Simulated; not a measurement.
## C6H5N3: single-point calculation

System: C6H5N3, SMILES c1ccc2[nH]nnc2c1.
Method: B3LYP/def2-SVP, RKS.

The geometry was optimised with B3LYP/def2-SVP.

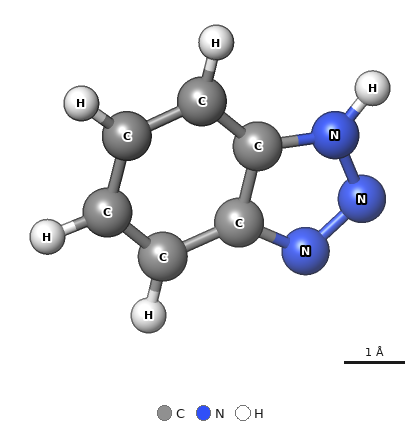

Fig. 1: The structure as given in the input (ball-and-stick view, seen at a tilt).

### Input file
```yaml
crystal:
  periodic: [false, false, false]
  atoms:
    - {symbol: C, position_ang: [-0.382483, -1.717280, -0.666916]}
    - {symbol: C, position_ang: [0.931540, -1.511935, -0.174041]}
    - {symbol: C, position_ang: [1.341091, -0.289350, 0.345221]}
    - {symbol: C, position_ang: [0.380987, 0.736309, 0.356580]}
    - {symbol: "N", position_ang: [0.364129, 2.040045, 0.762679]}
    - {symbol: N, position_ang: [-0.851703, 2.600494, 0.543959]}
    - {symbol: "N", position_ang: [-1.628784, 1.725532, 0.014730]}
    - {symbol: C, position_ang: [-0.932217, 0.544221, -0.131555]}
    - {symbol: C, position_ang: [-1.327499, -0.700635, -0.653257]}
    - {symbol: H, position_ang: [-0.649416, -2.699463, -1.063935]}
    - {symbol: H, position_ang: [1.642481, -2.341449, -0.204731]}
    - {symbol: H, position_ang: [2.355022, -0.140894, 0.722011]}
    - {symbol: H, position_ang: [1.098671, 2.600061, 1.178507]}
    - {symbol: H, position_ang: [-2.341848, -0.845636, -1.029262]}
basis:
  gaussian:
    orbitals: def2-SVP
hamiltonian:
  xc: {name: B3LYP}
```

Launch command:
```bash
dft run in.yaml --threads 8 --pin off --max-ram 17400MiB --events-out events.jsonl --progress --plain --runs-dir runs
```

### Log
```
Functional definition: B3LYP
  name "B3LYP"
  parameter a0 = 0.2
  parameter ax = 0.72
  parameter ac = 0.81
  exchange = (1 - a0 - ax)*slater_x + ax*b88_x + a0*exact_x
  correlation = (1 - ac)*vwn_rpa_c + ac*lyp_c
1754 factors; their error is unknown
mean field evaluation 1: about -10756.7198 eV, gradient 5.3e1 eV
mean field evaluation 2: about -10753.8287 eV, gradient 6.4e1 eV
mean field evaluation 4: about -10764.3039 eV, gradient 4.5e0 eV
mean field evaluation 8: about -10764.3449 eV, gradient 1.8e-1 eV
mean field evaluation 16: about -10764.2821 eV, gradient 1.1e-3 eV
mean field -10764.28209010 eV, -395.5800705188 hartree, gradient 3.6e-5 eV, S^2 0.000000; 0 other end points of the search recorded, 0 dependent functions left out
reference -10764.28233821 eV, -395.5800796365 hartree; 31, 31 occupied and 120, 120 virtual orbitals, 1754 factors
Total energy: -10764.28233821 eV, -395.5800796365 hartree
```

### Results in brief

| quantity | value |
| --- | --- |
| outcome | converged |
| total energy | −395.580080 hartree |
| basis functions | 151 |
| SCF solution under orbital rotations | stable |
| hardware | 8 threads of Arm Neoverse V2, 24 GiB of memory available, shared host |
| wall time | 1 s (CPU time 6.9 s) |
| peak memory | 0.35 GiB |
